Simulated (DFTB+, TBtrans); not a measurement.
# Naphthalenedithiol-27 between two carbon chains: one junction, five ways to compute it

The conductance of naphthalenedithiol-27 between two carbon chains at zero bias, for electrons of each energy, on one geometry, by PBE and DZP basis (SIESTA); PBE and SZ basis (SIESTA); DFTB with the mio parameters (DFTB+); GFN1-xTB (DFTB+); GFN2-xTB (DFTB+). SZ, SZP and DZP are atomic-orbital bases of growing size. The atoms stand where they were built, without relaxation. Both spins are treated alike.

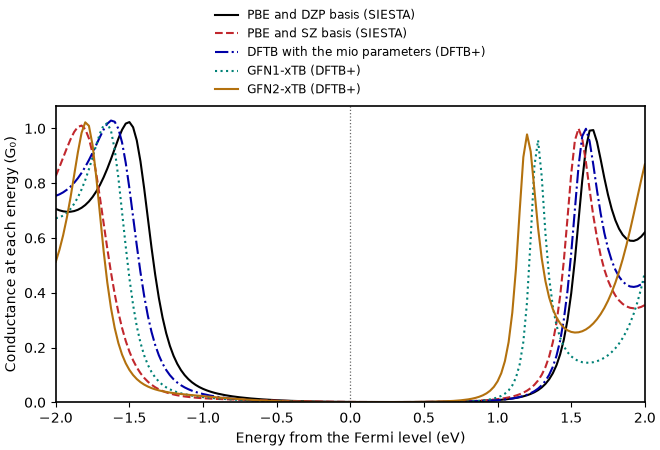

| run | conductance at the Fermi level (G₀ = 2e²/h) |
| --- | --- |
| PBE and DZP basis (SIESTA) | 0.00146 |
| PBE and SZ basis (SIESTA) | 0.00144 |
| DFTB with the mio parameters (DFTB+) | 0.000517 |
| GFN1-xTB (DFTB+) | 0.000363 |
| GFN2-xTB (DFTB+) | 0.000466 |

At the Fermi level the largest conductance, 0.00146 G₀ (PBE and DZP basis (SIESTA)), is 4.0 times the smallest, 0.000363 G₀ (GFN1-xTB (DFTB+)). The largest difference from the first one anywhere in the window is 0.95 G₀. Peaks and dips narrower than the step between energies can be missed or misdrawn.

Wall times in the study that this comes from, which may hold more runs than are used here (H3C13S, 34 atoms, k-mesh 1×1×2, transverse mesh 1×1), all on 1 thread of AMD EPYC 9R45 (Zen 5), shared host:

| program | run | level | basis | wall time |
| --- | --- | --- | --- | --- |
| TBtrans | transmission | PBE | DZP | 5.8 s |
| TBtrans | transmission | PBE | SZ | 0.92 s |
| DFTB+ | – | – | – | 2.4 s |
| DFTB+ | whole script | GFN1-xTB | – | 0.46 s |
| DFTB+ | whole script | GFN2-xTB | – | 0.46 s |

Each time is that of one step. Some steps read the files of earlier runs, which need not all be listed here.
